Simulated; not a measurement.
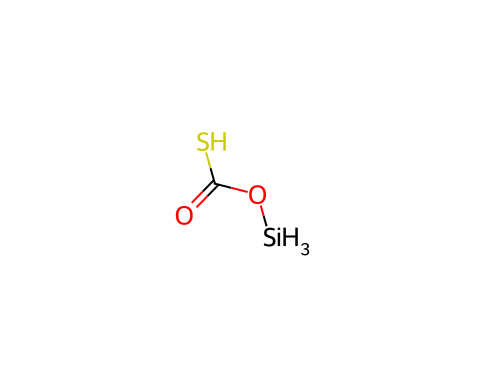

A structural formula.

**Give its SMILES.**

O=C(S)O[SiH3]

**What is the molecular formula?**

CH4O2SSi.

**An optimisation with PBE0-D4/def2-TZVP gave a structure of which point group?**

Cs.

More results for the same structure follow; atom numbers are the same in all pictures, views and colours differ. Computed geometry: PBE0-D4/def2-TZVP optimisation.

## Geometry

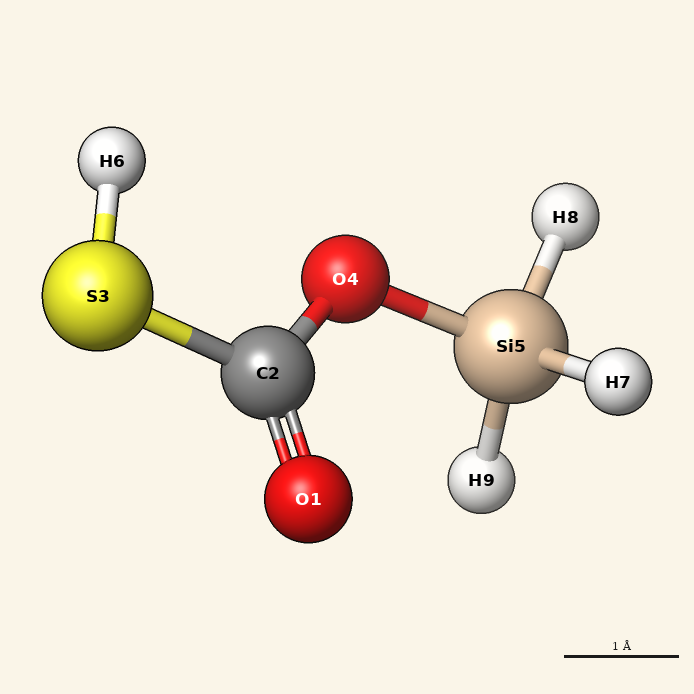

**How are the neighbours of atom 2 arranged?**

C2 has 3 neighbours (O1 at 1.20, S3 at 1.76, O4 at 1.33 Å); the arrangement is trigonal planar.

**Describe the coordination of atom 4.**

O4 has 2 neighbours (C2 at 1.33, Si5 at 1.70 Å); the arrangement is bent.

**What is the geometry at S3?**

S3 has 2 neighbours (C2 at 1.76, H6 at 1.34 Å); the arrangement is bent.

**How are the neighbours of atom 5 arranged?**

Si5 has 4 neighbours (O4 at 1.70, H7 at 1.48, H8 at 1.48, H9 at 1.48 Å); the arrangement is tetrahedral.

**What is the dihedral angle O1–C2–O4–Si5?**

0° in size, that is syn (eclipsed).

## Vibrations

Harmonic vibrations computed with RKS PBE0-D4/def2-TZVP at a stationary point of the same level.

**List the wavenumbers.**

21 modes: 98, 138, 185, 312, 343, 462, 665, 669, 731, 789, 879, 919, 942, 945, 955, 1240, 1788, 2264, 2274, 2279, 2726 cm⁻¹.

## Electronic properties

Level of theory: RKS BHLYP-D4/def2-TZVPP.

**Estimate the HOMO–LUMO gap.**

9.96 eV.

**Give the dispersion correction at this level.**

−25.1 kJ/mol.

**What is the HOMO energy (Kohn–Sham orbital)?**

−9.23 eV.

## Dipole moment

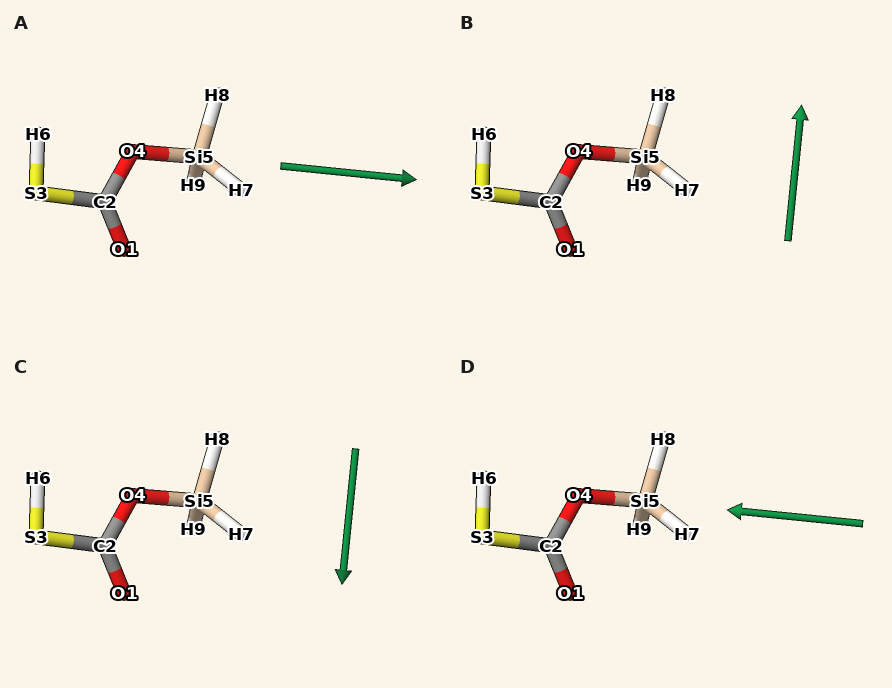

The same molecule four times, each with an arrow. Level of theory: RKS r2SCAN-D4/def2-TZVPP.

**Which arrow points along the dipole moment, from the negative to the positive end?**

B. The dipole moment is 2.36 D; it points from the side of O1 to the side of H8 (the outermost atoms at the two ends).

Wall-clock times with 9 atoms in the input: BHLYP-D4/def2-TZVPP single point, 2.5 s; r2SCAN-D4/def2-TZVPP single point, 3.9 s; PBE0-D4/def2-TZVP relaxation, 23 s; PBE0-D4/def2-TZVP vibrational analysis, 92 s. They ran on 4 threads of Arm Neoverse V2. This isn't a like-for-like benchmark. The hosts were shared, and the program was a development build.
